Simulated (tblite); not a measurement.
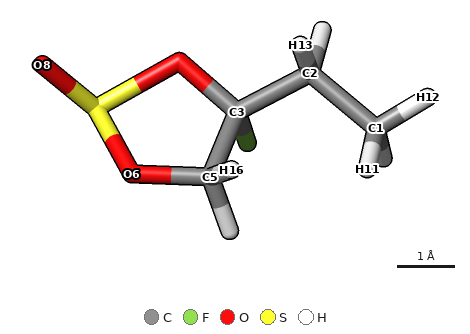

Figure 1. The structure as given in the input (stick view, seen at a tilt; atoms are numbered from 1 in the order of the input). Bond lengths as drawn: C–C 1.52 to 1.55 Å, C–F 1.40 Å, C–H 1.09 Å, C–O 1.36 to 1.39 Å and O–S 1.42 to 1.70 Å.

**Molecular dynamics, with input and output: C4H7FO3S**

System: C4H7FO3S, SMILES CC[C@@]1(F)CO[S@@](=O)O1.
Method: GFN2-xTB Langevin dynamics, gas phase (tblite 0.8.0).

It belongs to a series of runs on one base structure; here: constitutional isomer.

Input file:
```
{"job": {"kind": "md", "xc": "GFN2-xTB", "basis": "xTB", "temperature": 300, "steps": 2000, "every": 50}, "charge": 0, "multiplicity": 1}
C     -2.139162     0.072895     0.103341
C     -0.967219    -0.715510     0.673677
C      0.351741    -0.395359    -0.020287
F      0.235446    -0.757769    -1.370839
C      0.781347     1.092321    -0.007544
O      2.172230     1.110181     0.097024
S      2.866241    -0.417186     0.043299
O      3.774516    -0.546343     1.128158
O      1.382549    -1.113519     0.509047
H     -2.218163    -0.093376    -0.967825
H     -2.021457     1.138393     0.284032
H     -3.061516    -0.257409     0.573080
H     -0.836566    -0.513573     1.737090
H     -1.137739    -1.786217     0.548687
H      0.456155     1.580439    -0.931482
H      0.354000     1.610976     0.856616
```

The first line tells a small driver script what to run in tblite; the rest is the geometry in Å.

Hardware: 1 CPU thread, shared host.

Command:
```bash
OMP_NUM_THREADS=1 python <driver script> task.json out
```

The program's output:
```
t/fs     T/K      E/eV
    0.0   244.0   -880.56490
   25.0   125.7   -880.36884
   50.0   128.2   -880.25620
   75.0   168.6   -880.16889
  100.0   217.7   -880.14395
  125.0   266.9   -880.12420
  150.0   318.6   -879.86513
  175.0   450.2   -880.13141
  200.0   280.0   -879.67132
  225.0   312.0   -879.78467
  250.0   382.1   -879.92691
  275.0   349.8   -879.83292
  300.0   379.5   -880.00036
  325.0   311.2   -879.80474
  350.0   295.3   -879.55006
  375.0   382.7   -879.65555
  400.0   374.0   -879.76527
  425.0   428.1   -879.71980
  450.0   459.8   -879.82477
  475.0   481.0   -879.71518
  500.0   482.2   -879.86091
  525.0   491.4   -879.76577
  550.0   468.2   -879.49292
  575.0   475.1   -880.11045
  600.0   222.8   -879.75204
  625.0   346.0   -879.76517
  650.0   333.6   -880.09615
  675.0   287.7   -879.90257
  700.0   376.4   -879.86198
  725.0   397.8   -879.63676
  750.0   354.0   -879.80107
  775.0   316.3   -879.56926
  800.0   335.0   -879.91666
  825.0   260.6   -879.82878
  850.0   271.7   -879.80640
  875.0   314.5   -879.90383
  900.0   421.3   -880.01509
  925.0   364.8   -879.97986
  950.0   328.2   -879.88027
  975.0   385.3   -879.99485
 1000.0   309.1   -880.12405
```

Trajectory as extended XYZ (Å, eV, eV/Å), 13 of the 41 frames kept, from step=0 to step=40:
```
16
Properties=species:S:1:pos:R:3:forces:R:3 step=0 time_fs=0.0 energy=-880.56490 temperature=244.0
C    -2.1392    0.0729    0.1033    0.0028  -0.0031  -0.0001
C    -0.9672   -0.7155    0.6737    0.0018  -0.0011   0.0050
C     0.3517   -0.3954   -0.0203   -0.0024  -0.0026  -0.0036
F     0.2354   -0.7578   -1.3708    0.0022   0.0021  -0.0050
C     0.7813    1.0923   -0.0075   -0.0043  -0.0048   0.0039
O     2.1722    1.1102    0.0970   -0.0025  -0.0029   0.0035
S     2.8662   -0.4172    0.0433   -0.0022  -0.0019  -0.0017
O     3.7745   -0.5463    1.1282    0.0019   0.0056  -0.0037
O     1.3825   -1.1135    0.5090   -0.0001   0.0017  -0.0029
H    -2.2182   -0.0934   -0.9678    0.0033   0.0032   0.0007
H    -2.0215    1.1384    0.2840   -0.0025  -0.0036  -0.0076
H    -3.0615   -0.2574    0.5731    0.0023   0.0050  -0.0009
H    -0.8366   -0.5136    1.7371    0.0013   0.0032   0.0066
H    -1.1377   -1.7862    0.5487   -0.0031   0.0016   0.0007
H     0.4562    1.5804   -0.9315    0.0034  -0.0024   0.0062
H     0.3540    1.6110    0.8566   -0.0020   0.0000  -0.0012
16
Properties=species:S:1:pos:R:3:forces:R:3 step=3 time_fs=75.0 energy=-880.16889 temperature=168.6
C    -2.0809    0.2658    0.1475    0.3486   0.3855   0.5608
C    -0.9226   -0.5495    0.7969   -1.6820  -0.4820   0.2427
C     0.3346   -0.3930    0.0452    0.4936   1.1359  -1.0999
F     0.1019   -0.9130   -1.2481    0.2342   0.2558  -0.0912
C     0.7967    1.1062   -0.1181    0.3179   0.0761  -1.8134
O     2.1560    1.0457    0.1202    1.0363   0.5052  -0.0052
S     2.8641   -0.4851   -0.0221   -1.5469   0.8339  -0.8823
O     3.8564   -0.5551    0.9589    0.9164  -0.2673   1.0168
O     1.3720   -1.0769    0.5665    0.1383  -0.6688   0.3138
H    -2.1931   -0.0013   -0.9015    0.3322   0.1551   0.0556
H    -1.8545    1.3328    0.2775    0.0252  -0.2686  -0.4213
H    -3.0804    0.1645    0.5733    0.3628  -0.5635   0.4134
H    -0.6939   -0.3264    1.8362   -0.3925   0.2716   0.0893
H    -1.1175   -1.6205    0.7243   -0.4256  -0.1181   0.2039
H     0.6473    1.5084   -1.1912   -0.1316  -0.8103   1.1993
H     0.3444    1.8487    0.5448   -0.0269  -0.4406   0.2177
16
Properties=species:S:1:pos:R:3:forces:R:3 step=7 time_fs=175.0 energy=-880.13141 temperature=450.2
C    -2.0375    0.4797    0.1559    0.4869   0.3286   0.2303
C    -0.9907   -0.3606    0.9146   -1.0194  -0.0680  -0.0276
C     0.3408   -0.3510    0.1636   -0.3966   0.8538   1.6336
F     0.1963   -1.0757   -0.9813   -0.0771  -0.0670  -1.0627
C     0.8707    1.0619   -0.1682    0.4811   1.5357   0.2601
O     2.2734    1.0073   -0.3496   -0.6757  -0.9755   0.5032
S     2.7413   -0.5987   -0.0769   -1.5300  -0.1668  -1.2169
O     3.8698   -0.6181    0.7340    1.6285   0.0406   1.2811
O     1.3255   -0.9275    0.8807    1.2032  -0.3093   0.2260
H    -1.9575    0.3398   -0.8987    0.1343  -0.3869  -0.7757
H    -1.7881    1.5298    0.3218   -0.3962  -0.0362   0.1452
H    -3.0723    0.2720    0.4029    0.1469  -0.0176   0.4493
H    -0.8587    0.0844    1.8960    0.2408  -0.0424   0.1419
H    -1.3518   -1.3981    1.0786    0.4020   0.4849  -0.3455
H     0.4153    1.3798   -1.0744   -0.4249   0.3357  -1.1140
H     0.7127    1.9282    0.5642   -0.2037  -1.5096  -0.3281
16
Properties=species:S:1:pos:R:3:forces:R:3 step=10 time_fs=250.0 energy=-879.92691 temperature=382.1
C    -2.0305    0.4426    0.1337    0.2971  -0.9544  -1.8693
C    -0.9559   -0.2197    1.0188    0.2714   3.9555  -0.5959
C     0.3879   -0.1580    0.2018   -1.9347  -1.3118   1.2069
F     0.1106   -1.0073   -0.9261    0.5585   0.6399   0.2995
C     0.9657    1.1757   -0.3363    0.5594  -2.9313  -1.8267
O     2.3489    0.8455   -0.5124   -0.7906   0.8114   0.4596
S     2.6831   -0.7144   -0.0392    0.7987  -0.8434  -0.4179
O     3.8689   -0.7698    0.7521   -0.2482   0.3012   0.0154
O     1.3217   -0.7830    0.9560    0.5100   0.2831  -0.2106
H    -2.3608   -0.2498   -0.6832    0.4805   0.4573   0.5321
H    -1.7079    1.3735   -0.3581    0.2364  -0.4394   0.3207
H    -2.9080    0.6863    0.6445   -1.1918   0.2077   1.1558
H    -0.8875    0.5306    1.8893    0.3341  -1.5667  -0.7482
H    -1.1986   -1.2170    1.2908    0.0378  -0.5065   0.2715
H     0.5075    1.2877   -1.3430    0.2494   0.5455   0.5696
H     0.8322    1.9516    0.3457   -0.1679   1.3518   0.8373
16
Properties=species:S:1:pos:R:3:forces:R:3 step=13 time_fs=325.0 energy=-879.80474 temperature=311.2
C    -2.1142    0.5741    0.2524    0.6573   0.5400  -0.0078
C    -0.8767    0.1176    1.0942   -2.4366  -1.1948  -1.0054
C     0.2987   -0.1284    0.2786    2.8494  -0.0961  -3.3349
F    -0.1228   -0.8950   -0.9474    0.5534   0.8852   1.4945
C     1.1026    1.1806   -0.3606   -1.5370  -0.7854   0.6170
O     2.3425    0.7001   -0.6717    0.5783  -0.9028   0.0276
S     2.7738   -0.9230   -0.0199   -0.8653   1.8392  -1.4455
O     3.9073   -0.6908    0.7874    0.1521  -0.2215   0.6601
O     1.3329   -0.8834    0.8221   -1.1924   0.3129   0.4908
H    -2.4253   -0.1533   -0.4907    0.3085  -0.1727   0.1032
H    -1.9744    1.5263   -0.2704    0.3419  -0.2063   0.1335
H    -2.9339    0.7281    0.9208   -0.4754  -0.0127   0.4966
H    -0.6213    0.7929    1.8434    0.2007   1.2048   1.2745
H    -1.2155   -0.8299    1.5342    0.3283   0.0605   0.1741
H     0.5510    1.5871   -1.2685    0.5982  -0.6118   0.9747
H     1.1513    1.9732    0.4442   -0.0615  -0.6385  -0.6530
16
Properties=species:S:1:pos:R:3:forces:R:3 step=17 time_fs=425.0 energy=-879.71980 temperature=428.1
C    -1.8574    0.8622    0.3317   -2.2338   0.0408  -1.3618
C    -0.7569    0.2894    1.0881    0.1862  -2.2089  -0.5354
C     0.3482   -0.1154    0.1003    0.3265   0.1568   0.1643
F    -0.1872   -0.7504   -0.9890   -0.4923  -0.4189  -0.5849
C     1.2243    1.0577   -0.4678    0.6923  -2.1999   1.3642
O     2.4956    0.4609   -0.8388   -2.0094   0.7389   0.9377
S     2.7408   -0.9690    0.0348   -0.7856  -0.4964  -1.2502
O     3.5715   -0.7247    1.1325    1.2490   0.3246   1.2956
O     1.1674   -1.0084    0.7114    0.8518   0.2496  -0.3090
H    -2.1624    0.1103   -0.4326    0.3627   0.8112   0.0225
H    -1.6368    1.8218   -0.1000    0.0276   0.2566  -0.3557
H    -2.7584    0.9375    0.9145   -0.2867   0.4170   0.5676
H    -0.3678    0.8279    1.8783    0.9696   1.6243   1.2949
H    -1.1799   -0.5930    1.5881    0.4838  -0.4401  -0.2936
H     0.7409    1.6276   -1.1850   -0.6208   0.3079  -2.2551
H     1.2073    1.7317    0.3499    1.2792   0.8363   1.2989
16
Properties=species:S:1:pos:R:3:forces:R:3 step=20 time_fs=500.0 energy=-879.86091 temperature=482.2
C    -2.0095    1.0173    0.1860   -0.5059  -2.2123   1.7729
C    -0.8519    0.2526    0.8425    0.0190   0.1347   2.0303
C     0.3067   -0.1575   -0.0051    1.3402  -0.0412  -0.5586
F    -0.1289   -0.8752   -1.1000   -0.0999   0.0836  -0.3505
C     1.2843    0.9831   -0.5183   -0.9335   0.2067  -0.5103
O     2.4608    0.3208   -0.8027    0.7958  -0.3958   0.6708
S     2.7838   -0.9705    0.2505    0.9398   0.9421   0.3979
O     3.6197   -0.4399    1.3129   -1.1183  -0.6942  -0.7409
O     1.1616   -1.0218    0.6882   -0.3383   0.4407   0.2786
H    -2.4666    0.3967   -0.5757   -0.4175  -0.5398   0.3214
H    -1.6508    1.7759   -0.3649    1.2151   3.2084  -1.3849
H    -2.7326    1.3265    0.9717    0.5052  -0.2093  -0.7731
H    -0.2944    0.7660    1.6985   -1.1837  -0.0321  -0.8376
H    -1.3004   -0.6411    1.3089    0.3388   0.0290  -0.2366
H     1.0279    1.3345   -1.5456   -0.6070   0.2868   0.9095
H     1.3613    1.8402    0.2479    0.0502  -1.2074  -0.9888
16
Properties=species:S:1:pos:R:3:forces:R:3 step=23 time_fs=575.0 energy=-880.11045 temperature=475.1
C    -1.8782    1.0402   -0.0396    0.6153   0.1860   0.1993
C    -0.8685    0.1205    0.7302   -0.9839  -1.1241  -1.2840
C     0.3544   -0.3436   -0.1214   -0.9246  -0.4475   0.0882
F    -0.1228   -1.1226   -1.2308    0.2717   0.9341   0.7518
C     1.1309    0.8577   -0.6062    1.0474   0.5265  -1.3491
O     2.4755    0.4692   -0.6564    0.6597  -0.3715  -0.1141
S     2.8696   -0.7610    0.4062    0.8933   0.5634   1.1158
O     3.3373   -0.2256    1.6841   -0.8620  -0.5644  -1.6264
O     1.2554   -1.1747    0.5168   -0.8701   0.3551   0.4785
H    -1.9105    0.7040   -1.0891   -0.2363   0.2437   0.5479
H    -1.6021    2.1268   -0.0093   -0.0318  -1.0624  -0.0598
H    -2.8707    0.9513    0.4410    0.5902  -0.0275  -0.4251
H    -0.4972    0.5992    1.6075    0.1816   0.1403   0.6165
H    -1.4501   -0.8054    0.9738    0.6324   0.6422   0.1073
H     0.8597    1.1490   -1.6549   -0.0646  -0.0910   0.8689
H     1.1648    1.7140    0.0678   -0.9184   0.0972   0.0842
16
Properties=species:S:1:pos:R:3:forces:R:3 step=27 time_fs=675.0 energy=-879.90257 temperature=287.7
C    -1.8207    1.0247   -0.0622   -0.1747   0.5261  -2.9485
C    -0.9236   -0.0159    0.4676    0.0477  -2.4310  -1.5411
C     0.3746   -0.4141   -0.3050   -0.5022   0.8080   0.2224
F     0.1641   -1.1528   -1.4981    0.0106   0.8929   0.9382
C     1.1995    0.8493   -0.4914    1.1731   1.0083  -0.9641
O     2.5528    0.4447   -0.5628   -0.1288   0.1139  -0.4272
S     2.8198   -0.7103    0.5675    0.0436  -0.2774   0.4425
O     3.0122   -0.1082    1.8536    0.0231  -0.0509  -0.2317
O     1.1763   -1.1287    0.5207   -0.0575  -1.3380   0.4152
H    -2.2783    0.6318   -0.9838   -0.4880  -0.0780   0.3881
H    -1.3377    1.9089   -0.4836    0.3224   0.1796   0.7291
H    -2.5546    1.2907    0.6532   -0.6030   0.2351   0.4708
H    -0.5762    0.2833    1.3822    0.9815   0.5595   2.4861
H    -1.5132   -0.9377    0.6051    0.2195   0.1094   0.0089
H     1.0348    1.4671   -1.3776   -0.3113  -0.2263  -0.0402
H     1.1559    1.4828    0.4005   -0.5559  -0.0311   0.0515
16
Properties=species:S:1:pos:R:3:forces:R:3 step=30 time_fs=750.0 energy=-879.80107 temperature=354.0
C    -1.8751    0.7669   -0.5584    0.4250   0.3603   0.2959
C    -0.9102    0.0498    0.4452    0.1185   0.5311  -2.6925
C     0.4254   -0.2968   -0.2950   -1.5604  -2.1575   0.5655
F     0.0058   -0.9788   -1.4910    0.5634   0.7462   0.5513
C     1.2944    0.8564   -0.5433    0.8722   1.8048  -0.9313
O     2.6269    0.5478   -0.3656    1.1718  -1.3111   0.3598
S     2.8628   -0.7321    0.7190   -1.2968   0.0798  -1.1669
O     3.0051   -0.1716    2.0144   -0.2499  -0.1063   0.2775
O     1.1548   -1.2328    0.4011    1.2182   0.6600   0.6652
H    -2.1381    0.1163   -1.3879    0.1648  -0.1897   0.1453
H    -1.5725    1.7105   -1.0151    0.5201  -0.0827   0.3613
H    -2.7642    0.9742   -0.0054   -0.7266   0.1299   0.3007
H    -0.7985    0.5033    1.4126    0.2698   0.3396   0.0162
H    -1.4146   -0.8701    0.5039   -0.3821  -1.4740   0.8093
H     1.2608    1.3325   -1.5258   -0.5276  -0.2222  -0.1970
H     1.0774    1.5975    0.1954   -0.5804   0.8919   0.6395
16
Properties=species:S:1:pos:R:3:forces:R:3 step=33 time_fs=825.0 energy=-879.82878 temperature=260.6
C    -1.8236    0.7087   -0.5858   -0.8539   0.1785  -0.5997
C    -0.9436    0.0144    0.3894    0.5412  -0.4970   2.8328
C     0.4303   -0.2713   -0.2371   -1.3841  -0.4427  -0.0986
F     0.2933   -1.0518   -1.3941   -0.4261  -0.1496   0.0234
C     1.2508    0.8947   -0.6628    0.8436   2.0697   0.5429
O     2.5772    0.4965   -0.4045   -0.2149   1.1575  -1.2254
S     2.7023   -0.7207    0.6537    2.8201  -0.9508   0.5924
O     3.0278   -0.2479    1.9652   -0.0079   0.2269   0.1682
O     1.1505   -1.0032    0.6335   -1.7425  -0.7815   0.6617
H    -1.9985    0.0007   -1.4084    0.2384   0.5401  -0.0597
H    -1.2503    1.5745   -0.8596   -0.0464   0.4362  -0.8095
H    -2.8232    1.0846   -0.3136    0.5190  -0.4815   0.6181
H    -0.7620    0.5449    1.4366   -0.2138  -0.4458  -2.1666
H    -1.2816   -0.9747    0.7342   -0.3445   0.1284  -0.3895
H     1.0690    1.1792   -1.7186    0.3770  -0.3077   0.4515
H     1.0641    1.8044   -0.0135   -0.1053  -0.6808  -0.5421
16
Properties=species:S:1:pos:R:3:forces:R:3 step=37 time_fs=925.0 energy=-879.97986 temperature=364.8
C    -1.9041    0.6352   -0.3020   -0.6616   0.7682   0.1036
C    -1.0476   -0.3571    0.5105    1.3093   1.1410  -0.3793
C     0.3759   -0.4161   -0.1617   -1.1558  -0.5834   0.8594
F     0.1646   -1.2609   -1.2287    0.4447  -0.3523  -0.5825
C     0.9957    0.8870   -0.7092    1.1979  -0.8365   0.5722
O     2.3882    0.6142   -0.5959    0.0687   0.7534  -0.1298
S     2.8904   -0.5149    0.5137   -0.1918  -0.7536  -0.3907
O     3.3137   -0.0127    1.7756   -0.0850   0.4388   0.0584
O     1.2747   -1.0082    0.7113   -0.3395   0.4513  -0.4694
H    -1.6669    0.7369   -1.3758   -0.2983  -1.0228   0.3893
H    -1.7062    1.7128   -0.0048   -0.5301  -1.3151   0.3745
H    -2.9751    0.3359   -0.1311    1.0204   0.7364  -0.4055
H    -0.9010    0.1047    1.5151   -0.2499  -0.8713  -0.4729
H    -1.3891   -1.4230    0.5237    0.0227   1.1860   0.1459
H     0.8165    1.0928   -1.7704   -0.2901  -0.1120   0.3853
H     0.7662    1.7091   -0.0419   -0.2617   0.3719  -0.0584
16
Properties=species:S:1:pos:R:3:forces:R:3 step=40 time_fs=1000.0 energy=-880.12405 temperature=309.1
C    -2.0036    0.0939   -0.4659   -1.3487  -1.7048  -0.4739
C    -1.0268   -0.4252    0.5336    1.3225  -1.0608   1.4596
C     0.4100   -0.5418   -0.1037   -1.3501  -0.2115   0.6483
F     0.3534   -1.5086   -1.1070    0.1482   0.0366   0.1979
C     0.9209    0.7745   -0.7132   -0.3784  -0.7433   1.1860
O     2.2895    0.6362   -0.7170    0.8480   0.3040   0.2533
S     2.8902   -0.3013    0.5418   -0.0087  -0.1839  -0.2351
O     3.2868    0.5306    1.6285   -0.2171  -0.0442   0.0557
O     1.3151   -0.9138    0.8533    0.2250   0.2000  -0.2904
H    -2.2079   -0.6961   -1.2639    0.4737   1.1620   0.8548
H    -1.5375    0.9481   -0.8362    0.1911   1.3832  -1.2183
H    -2.9838    0.3718   -0.0664    0.3032  -0.1845   0.2356
H    -0.9171    0.1564    1.4769   -0.0706   0.2911  -0.8339
H    -1.2601   -1.4165    0.9551   -0.1020  -0.0179  -0.5703
H     0.6033    0.8843   -1.7210   -0.4582   0.3634  -0.7575
H     0.5361    1.5225    0.0032    0.4220   0.4104  -0.5116
```

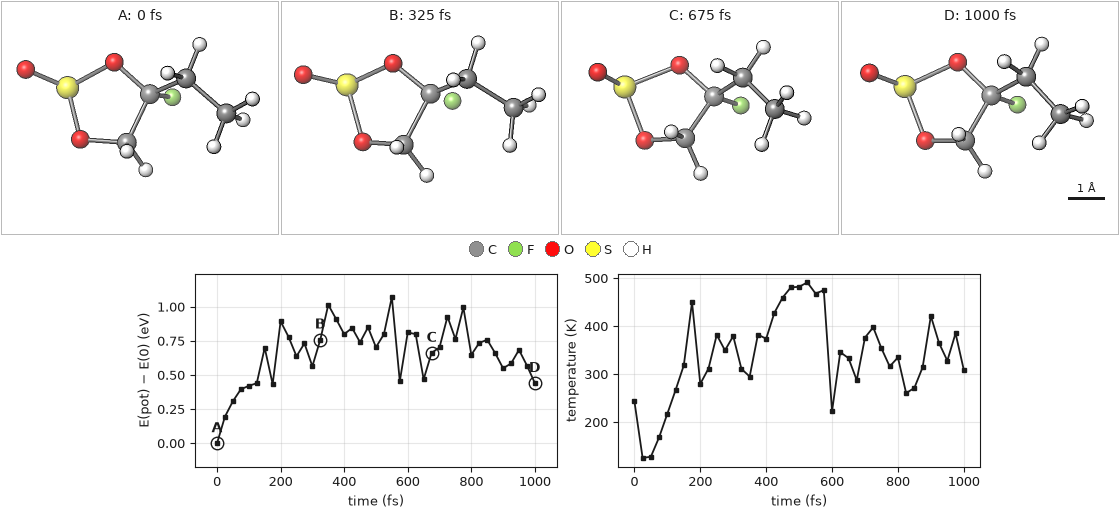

Figure 2. Frames of the molecular dynamics (ball-and-stick, seen at a tilt) above the curves, on which the letters mark them. The trajectory kept here has 41 frames over 1000 fs. The temperature starts at 244 K, ranges from 126 to 491 K and averages 359 K over the second half. The potential energy ends 0.441 eV above its first value. After an unweighted best fit of the last frame on the first, the root-mean-square displacement is 0.28 Å, and O8 has moved furthest (0.64 Å).

Summary:

- outcome: finished
- mean temperature over the second half: 359 K
- trajectory: 41 frames kept, 1000 fs
- wall time: 45 s
- peak memory: 0.19 GiB
